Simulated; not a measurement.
# CH3AlSi: shift of H6 from Al3 to C1, part 2 of 3

Aim: the minimum-energy path and barrier of the shift of H6 from Al3 to C1. The ends are relaxed first, then joined by a nudged elastic band. SMILES of the start: [CH]1=[SiH][AlH]1.

RKS PBE/6-31G*. Earlier steps stand in the parts before.

## Step 6: Frequencies at the highest image

The geometry is the highest inner image of the first converged band.

The input, input.yaml:

```yaml
crystal:
  periodic: [false, false, false]
  atoms:
    - { symbol: C, position_ang: [-0.509991, -0.516454, -0.134432] }
    - { symbol: Si, position_ang: [0.221197, 0.851138, -0.81873] }
    - { symbol: Al, position_ang: [1.076923, 0.368396, 1.323258] }
    - { symbol: H, position_ang: [-1.207316, -1.341727, -0.006405] }
    - { symbol: H, position_ang: [0.571267, 1.173729, -2.240056] }
    - { symbol: H, position_ang: [-0.152091, -0.535081, 1.876364] }
basis:
  gaussian: { orbitals: "6-31G*" }
hamiltonian:
  xc: pbe
phonons: {}
```

Run with:

```console
> dft run input.yaml --threads 1 --pin off --max-ram 2048MiB --backend cpu --events-out ev --progress --plain --runs-dir out
```

Standard output (excerpt; [...] marks lines left out):

```text
Warning: RAYON_NUM_THREADS=1 ignored (pool sized by the plan → 1); use --threads N
[...]
Functional definition: PBE
[...]
701 factors; their error is unknown
[...]
mean field -15546.02444954 eV, -571.3058610466 hartree, gradient 1.7e-5 eV, S^2 0.000000; 0 other end points of the search recorded, 0 dependent functions left out
[...]
reference -15546.02448380 eV, -571.3058623059 hartree; 18, 18 occupied and 41, 41 virtual orbitals, 701 factors
[...]
701 factors; their error is unknown
mean field -15546.02442198 eV, -571.3058600338 hartree, gradient 1.5e-6 eV, S^2 0.000000; 0 other end points of the search recorded, 0 dependent functions left out
[...]
reference -15546.02445625 eV, -571.3058612932 hartree; 18, 18 occupied and 41, 41 virtual orbitals, 701 factors
[...]
701 factors; their error is unknown
[...]
mean field -15546.02442159 eV, -571.3058600196 hartree, gradient 1.6e-6 eV, S^2 0.000000; 0 other end points of the search recorded, 0 dependent functions left out
[...]
```

## Step 7: The log goes on: vibrations at the highest image of the band

Output, continued (excerpt; [...] marks lines left out):

```text
reference -15546.02445585 eV, -571.3058612787 hartree; 18, 18 occupied and 41, 41 virtual orbitals, 701 factors
[...]
701 factors; their error is unknown
mean field -15546.02440201 eV, -571.3058593001 hartree, gradient 1.0e-6 eV, S^2 0.000000; 0 other end points of the search recorded, 0 dependent functions left out
[...]
reference -15546.02443627 eV, -571.3058605593 hartree; 18, 18 occupied and 41, 41 virtual orbitals, 701 factors
[...]
701 factors; their error is unknown
[...]
WARN: phonons: modes at or below zero, which the zero-point energy, F, S and C_V leave out: 1, the lowest at -741.96 cm⁻¹. A minimum has none, and a first-order saddle one
[...]
Atom 2 at     1.076923     0.368396     1.323258 Å, force     0.000031     0.000093     0.000044 eV/Å
Atom 3 at    -1.207316    -1.341727    -0.006405 Å, force    -0.000032     0.000007     0.000022 eV/Å
Atom 4 at     0.571267     1.173729    -2.240056 Å, force     0.000014     0.000066     0.000089 eV/Å
Atom 5 at    -0.152091    -0.535081     1.876364 Å, force     0.000027    -0.000054     0.000020 eV/Å
Dipole moment:    -0.027406     0.018057    -0.196771 e Å
Vibrations: -741.96 154.60 303.39 432.38 493.18 535.84 692.74 728.86 1007.34 1808.91 2165.69 3230.03 cm⁻¹, zero-point energy 0.716192 eV
```

Run time: 55 s. Hardware: 1 thread of Arm Neoverse N1, shared host; peak memory 0.094 GiB.

Of 12 modes, 1 is imaginary by more than 30 cm⁻¹ (742i cm⁻¹).

## Step 8: The band again, with other settings

crystal.atoms is end A as relaxed above, and neb.final_atoms is end B, turned to lie on A. With 9 inner images the band has 11 in all. The start path is listed, through a guess of the saddle.

The input, input.yaml:

```yaml
crystal:
  periodic: [false, false, false]
  atoms:
    - { symbol: C, position_ang: [-0.634661, -0.55607, -0.252326] }
    - { symbol: Si, position_ang: [0.431099, 0.720856, -0.892456] }
    - { symbol: Al, position_ang: [0.378587, -0.034901, 1.277131] }
    - { symbol: H, position_ang: [-1.422469, -1.226089, -0.619596] }
    - { symbol: H, position_ang: [0.460068, 1.219326, -2.33061] }
    - { symbol: H, position_ang: [0.787365, -0.123122, 2.817856] }
basis:
  gaussian: { orbitals: "6-31G*" }
hamiltonian:
  xc: pbe
neb:
  order_check: false
  images: 9
  f_tol: 0.05
  max_iterations: 3
  final_atoms:
    - { symbol: C, position_ang: [-0.35867138, -0.52219513, 0.15478371] }
    - { symbol: Si, position_ang: [0.63667124, 0.7002078, -0.67411109] }
    - { symbol: Al, position_ang: [1.03805821, 0.99574941, 1.73450273] }
    - { symbol: H, position_ang: [-1.17862098, -1.0796896, -0.32219182] }
    - { symbol: H, position_ang: [0.09430201, 0.79814695, -2.08516155] }
    - { symbol: H, position_ang: [-0.2317501, -0.89221942, 1.19217702] }
  initial_path:
    images:
      - { positions_ang: [[-0.634661, -0.55607, -0.252326], [0.431099, 0.720856, -0.892456], [0.378587, -0.034901, 1.277131], [-1.422469, -1.226089, -0.619596], [0.460068, 1.219326, -2.33061], [0.787365, -0.123122, 2.817856]] }
      - { positions_ang: [[-0.58284911, -0.53153836, -0.16347597], [0.44802154, 0.73978583, -0.88063685], [0.46972513, 0.04062443, 1.31821689], [-1.3699072, -1.2102266, -0.50786158], [0.43149742, 1.18535887, -2.32573579], [0.60350122, -0.22400417, 2.55949229]] }
      - { positions_ang: [[-0.53103723, -0.50700672, -0.07462593], [0.46494409, 0.75871566, -0.86881769], [0.56086325, 0.11614985, 1.35930277], [-1.31734539, -1.1943642, -0.39612715], [0.40292685, 1.15139174, -2.32086159], [0.41963743, -0.32488633, 2.30112859]] }
      - { positions_ang: [[-0.47922534, -0.48247508, 0.0142241], [0.48186663, 0.77764549, -0.85699854], [0.65200138, 0.19167528, 1.40038866], [-1.26478359, -1.1785018, -0.28439273], [0.37435627, 1.11742461, -2.31598738], [0.23577365, -0.4257685, 2.04276488]] }
      - { positions_ang: [[-0.42741345, -0.45794344, 0.10307414], [0.49878917, 0.79657532, -0.84517938], [0.7431395, 0.2672007, 1.44147455], [-1.21222179, -1.1626394, -0.17265831], [0.3457857, 1.08345749, -2.31111318], [0.05190986, -0.52665066, 1.78440118]] }
      - { positions_ang: [[-0.37560156, -0.4334118, 0.19192417], [0.51571172, 0.81550515, -0.83336023], [0.83427763, 0.34272613, 1.48256044], [-1.15965999, -1.146777, -0.06092388], [0.31721512, 1.04949036, -2.30623897], [-0.13195392, -0.62753283, 1.52603747]] }
      - { positions_ang: [[-0.37221553, -0.45116847, 0.18449608], [0.53990362, 0.79244568, -0.8015104], [0.87503375, 0.47333078, 1.5329489], [-1.16345218, -1.13335952, -0.11317747], [0.2726325, 0.99922168, -2.26202349], [-0.15191316, -0.68047015, 1.45926538]] }
      - { positions_ang: [[-0.36882949, -0.46892514, 0.17706799], [0.56409553, 0.76938621, -0.76966057], [0.91578986, 0.60393544, 1.58333735], [-1.16724438, -1.11994204, -0.16543106], [0.22804988, 0.94895299, -2.217808], [-0.17187239, -0.73340746, 1.39249329]] }
      - { positions_ang: [[-0.36544346, -0.4866818, 0.1696399], [0.58828743, 0.74632674, -0.73781075], [0.95654598, 0.7345401, 1.63372581], [-1.17103658, -1.10652456, -0.21768464], [0.18346725, 0.89868431, -2.17359252], [-0.19183163, -0.78634478, 1.3257212]] }
      - { positions_ang: [[-0.36205742, -0.50443847, 0.1622118], [0.61247934, 0.72326727, -0.70596092], [0.9973021, 0.86514475, 1.68411427], [-1.17482878, -1.09310708, -0.26993823], [0.13888463, 0.84841563, -2.12937703], [-0.21179086, -0.8392821, 1.25894911]] }
      - { positions_ang: [[-0.35867138, -0.52219513, 0.15478371], [0.63667124, 0.7002078, -0.67411109], [1.03805821, 0.99574941, 1.73450273], [-1.17862098, -1.0796896, -0.32219182], [0.09430201, 0.79814695, -2.08516155], [-0.2317501, -0.89221942, 1.19217702]] }
```

Run with:

```console
> dft run input.yaml --threads 1 --pin off --max-ram 2048MiB --backend cpu --events-out ev --progress --plain --runs-dir out
```

Standard output:

```text
Warning: RAYON_NUM_THREADS=1 ignored (pool sized by the plan → 1); use --threads N
Engine: dft, aarch64-unknown-linux-gnu
[... 1 set-up line as earlier in the session ...]
  parameter kappa = 0.804
  parameter beta = 0.06672455060314922
  exchange = pbe_x(kappa = kappa, mu = beta*pi^2/3)
  correlation = pbe_c(beta = beta)
701 factors; their error is unknown
mean field evaluation 1: about -15535.0846 eV, gradient 6.8e1 eV
mean field evaluation 2: about -15468.6669 eV, gradient 1.2e2 eV
mean field evaluation 4: about -15545.8801 eV, gradient 2.0e1 eV
mean field evaluation 8: about -15547.7699 eV, gradient 8.9e-2 eV
mean field evaluation 16: about -15547.7205 eV, gradient 5.3e-5 eV
mean field -15547.72054365 eV, -571.3681913557 hartree, gradient 5.3e-5 eV, S^2 0.000000; 0 other end points of the search recorded, 0 dependent functions left out
[... 4 lines left out ...]
mean field -15547.84687192 eV, -571.3728338341 hartree, gradient 1.9e-5 eV, S^2 0.000000; 0 other end points of the search recorded, 0 dependent functions left out
[... 2 lines left out ...]
NEB end point (image 0): max|allowed force component| = 1.082e-2 eV/Å (the criterion of neb.relax_end_points is 1.000e-2)
NEB end point (image 10): max|allowed force component| = 3.269e-3 eV/Å (the criterion of neb.relax_end_points is 1.000e-2)
[... 1 line left out ...]
mean field -15546.60136731 eV, -571.3270623838 hartree, gradient 4.6e-5 eV, S^2 0.000000; 0 other end points of the search recorded, 0 dependent functions left out
[... 4 lines left out ...]
mean field -15542.84446358 eV, -571.1889987181 hartree, gradient 4.7e-5 eV, S^2 0.000000; 0 other end points of the search recorded, 0 dependent functions left out
[... 3 lines left out ...]
mean field -15540.11805767 eV, -571.0888051492 hartree, gradient 4.7e-5 eV, S^2 0.000000; 0 other end points of the search recorded, 0 dependent functions left out
[... 4 lines left out ...]
mean field -15542.20685225 eV, -571.1655669341 hartree, gradient 3.1e-5 eV, S^2 0.000000; 0 other end points of the search recorded, 0 dependent functions left out
[... 3 lines left out ...]
mean field -15545.18951463 eV, -571.2751777549 hartree, gradient 1.4e-5 eV, S^2 0.000000; 0 other end points of the search recorded, 0 dependent functions left out
[... 4 lines left out ...]
mean field -15546.41333747 eV, -571.3201524146 hartree, gradient 2.4e-5 eV, S^2 0.000000; 0 other end points of the search recorded, 0 dependent functions left out
[... 4 lines left out ...]
mean field -15547.14294662 eV, -571.3469650564 hartree, gradient 4.7e-5 eV, S^2 0.000000; 0 other end points of the search recorded, 0 dependent functions left out
[... 3 lines left out ...]
mean field -15547.56291093 eV, -571.3623984601 hartree, gradient 4.2e-5 eV, S^2 0.000000; 0 other end points of the search recorded, 0 dependent functions left out
[... 4 lines left out ...]
mean field -15547.78017059 eV, -571.3703826051 hartree, gradient 1.4e-5 eV, S^2 0.000000; 0 other end points of the search recorded, 0 dependent functions left out
[... from here on, the SCF cycles and remarks between the steps are left out ...]
NEB iter   1: max|band force component| = 2.201e1 eV/Å  barrier→ = 7.6025 eV  barrier← = 7.7288 eV  Δτ_max = 0.1967 Å  (298 SCF iters)
NEB iter   2: max|band force component| = 8.465e0 eV/Å  barrier→ = 2.7973 eV  barrier← = 2.9236 eV  Δτ_max = 0.1908 Å  (269 SCF iters)
NEB iter   3: max|band force component| = 4.504e0 eV/Å  barrier→ = 2.1124 eV  barrier← = 2.2388 eV  Δτ_max = 0.1602 Å  (273 SCF iters)
[...]
this run last wrote the band of iteration 3 to <dir>
Error: NEB band did not converge after 3 iterations: max|band force component| = 4.50e0 eV/Å (threshold 5.0e-2); raise `neb.max_iterations` in a new run, which can start from the last band evaluated (`neb.initial_path`, with `crystal.atoms` and `neb.final_atoms` set to its first and last images), add images, or start from endpoints closer to local minima. Where this run's directory can be resumed (`checkpoint.write`), a resume goes on for up to `neb.max_iterations` more; to start a new run from the last band, take its images' positions from the `neb_iteration` event of iteration 3 (`data.images[].positions_ang`), in the event stream of the run that computed that iteration (not this run's, if it was resumed behind it). With `checkpoint.write`, `steps/00-neb/state/checkpoint.json` in the run directory holds the last saved band, under `neb.evaluated.images[].positions_ang` (a band under a hybrid functional on support functions is neither saved nor resumed: `neb.initial_path` says where its path is): check the last entry of `neb.iterations` there, which is earlier than 3 if that iteration was not saved or its write failed. If the band's step has no `state` directory and holds `state.next`, a write was cut short, and the file is under `state.next` instead (behind a loss of power it can be under `state.prev`)
this run wrote the band of iteration 3 to <dir> as well, whether or not its events were kept: a new run's `neb.initial_path` can list its `images[].positions_ang`
a run's events are kept only if it was started with --events-out <file>, and are in that file
```

Run time: 66 s. Hardware: 1 thread of Arm Neoverse N1, shared host; peak memory 0.096 GiB.

## Step 9: The band, image by image

The run ended unconverged after 3 band iterations. The table shows its last band, which is no minimum-energy path. The 9 inner images lie between the fixed ends 0 and 10. Energy is taken from image 0, and the path length is the program's own coordinate along the band.

| image | path (Å) | energy (eV) | H6–Al3 (Å) | H6–C1 (Å) | band force (eV/Å) |
| --- | --- | --- | --- | --- | --- |
| 0 | 0.000 | 0.0000 | 1.60 | 3.41 | - |
| 1 | 0.342 | 0.1446 | 1.51 | 3.17 | 0.978 |
| 2 | 0.684 | 0.7679 | 1.38 | 2.84 | 3.659 |
| 3 | 1.026 | 1.4641 | 1.34 | 2.53 | 4.504 |
| 4 | 1.368 | 1.7523 | 1.42 | 2.23 | 1.833 |
| 5 | 1.711 | 2.1124 | 1.52 | 1.86 | 2.111 |
| 6 | 2.053 | 1.6657 | 1.64 | 1.49 | 1.798 |
| 7 | 2.396 | 0.4691 | 1.82 | 1.20 | 0.451 |
| 8 | 2.739 | 0.0063 | 2.01 | 1.10 | 0.644 |
| 9 | 3.082 | 0.0839 | 2.19 | 1.07 | 1.417 |
| 10 | 3.427 | -0.1263 | 2.34 | 1.11 | - |

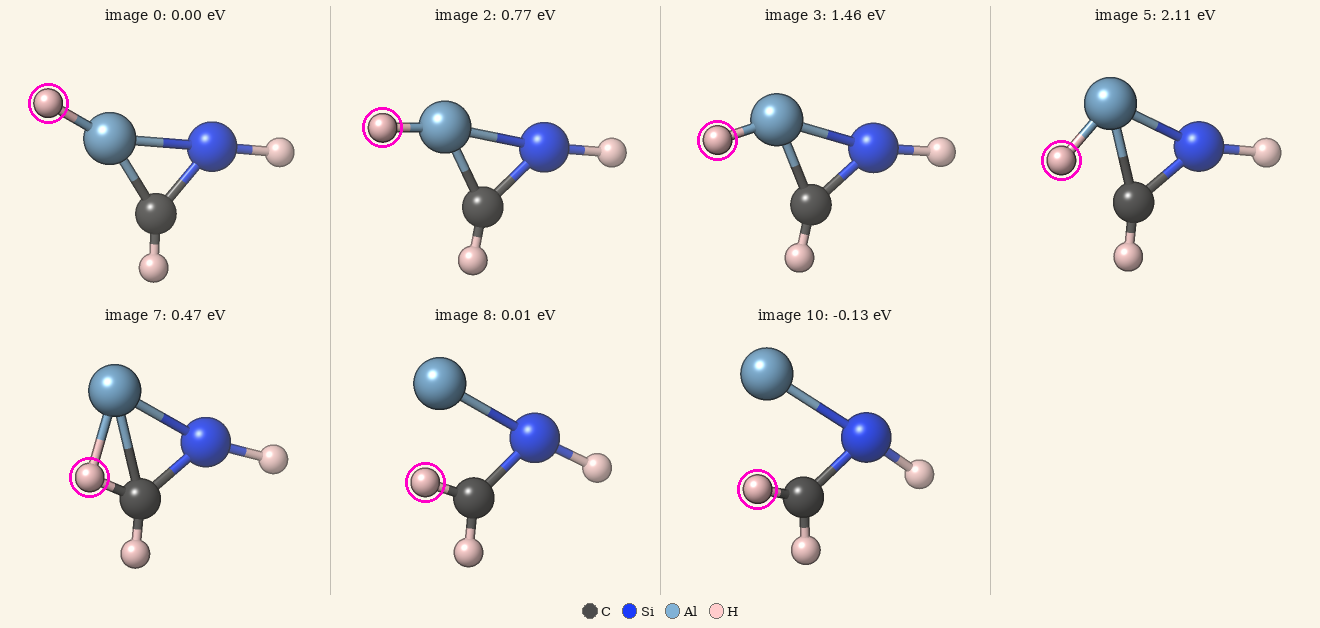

The images of the last band, seen from a chosen angle. Ringed: H6. Sticks join atoms closer than a bonding distance in each image.

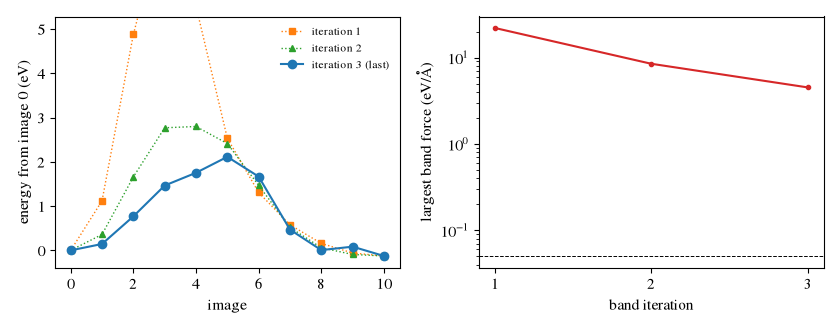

Left: energy of each image for early iterations and the last one (lines only join the points; early values far above the last band run off the scale). Right: the largest band force by iteration, with the threshold dashed.

## Step 10: A trajectory let go at the top

It starts at the highest inner image of the first converged band: 200 steps of 0.5 fs at constant energy, with velocities drawn for 300 K.

The input, input.yaml:

```yaml
crystal:
  periodic: [false, false, false]
  atoms:
    - { symbol: C, position_ang: [-0.509991, -0.516454, -0.134432] }
    - { symbol: Si, position_ang: [0.221197, 0.851138, -0.81873] }
    - { symbol: Al, position_ang: [1.076923, 0.368396, 1.323258] }
    - { symbol: H, position_ang: [-1.207316, -1.341727, -0.006405] }
    - { symbol: H, position_ang: [0.571267, 1.173729, -2.240056] }
    - { symbol: H, position_ang: [-0.152091, -0.535081, 1.876364] }
basis:
  gaussian: { orbitals: "6-31G*" }
hamiltonian:
  xc: pbe
md:
  timestep: 0.5
  n_steps: 200
  ensemble: nve
  temperature: 300.0
  initial_velocities: maxwell_boltzmann
  seed: 9412
```

Run with:

```console
> dft run input.yaml --threads 1 --pin off --max-ram 2048MiB --backend cpu --events-out ev --progress --plain --runs-dir out
```

Standard output (excerpt; [...] marks lines left out):

```text
Warning: RAYON_NUM_THREADS=1 ignored (pool sized by the plan → 1); use --threads N
[...]
[... 1 set-up line as earlier in the session ...]
[...]
701 factors; their error is unknown
[...]
mean field -15546.02444954 eV, -571.3058610466 hartree, gradient 1.7e-5 eV, S^2 0.000000; 0 other end points of the search recorded, 0 dependent functions left out
[...]
reference -15546.02448380 eV, -571.3058623059 hartree; 18, 18 occupied and 41, 41 virtual orbitals, 701 factors
[...]
md step    96: t =    48.00 fs  T =  1510.9 K  F+E_penalty+E_count = -15546.65070537 eV  E_kin = 0.781175 eV  conserved = -15545.86953070 eV  (29 SCF iters)
md step    97: t =    48.50 fs  T =  1466.4 K  F+E_penalty+E_count = -15546.62768513 eV  E_kin = 0.758195 eV  conserved = -15545.86949000 eV  (29 SCF iters)
md step    98: t =    49.00 fs  T =  1414.8 K  F+E_penalty+E_count = -15546.60091445 eV  E_kin = 0.731513 eV  conserved = -15545.86940140 eV  (29 SCF iters)
```

## Step 11: More of the same log: dynamics from the highest image of the converged band

The log, continued (excerpt; [...] marks lines left out):

```text
md step    99: t =    49.50 fs  T =  1358.1 K  F+E_penalty+E_count = -15546.57146904 eV  E_kin = 0.702174 eV  conserved = -15545.86929504 eV  (29 SCF iters)
[...]
md step   124: t =    62.00 fs  T =   986.4 K  F+E_penalty+E_count = -15546.37910364 eV  E_kin = 0.510007 eV  conserved = -15545.86909647 eV  (30 SCF iters)
[...]
Atom 2 at     0.963050     0.184770     1.430572 Å, force    -1.707710    -0.042750    -1.983948 eV/Å
Atom 3 at    -0.967239    -1.233470     0.417421 Å, force     0.078326     0.986620    -1.370738 eV/Å
Atom 4 at    -0.309875     0.978885    -2.496011 Å, force     0.191964     0.186445     0.156810 eV/Å
Atom 5 at     0.810358    -0.290010     2.956281 Å, force     0.638097     0.342677     0.211584 eV/Å
Dipole moment:     0.234794    -0.050199     0.335626 e Å
```

It took 7.9 min on 1 thread of Arm Neoverse N1, shared host; peak memory 0.098 GiB.

(Continued in part 3 of 3.)
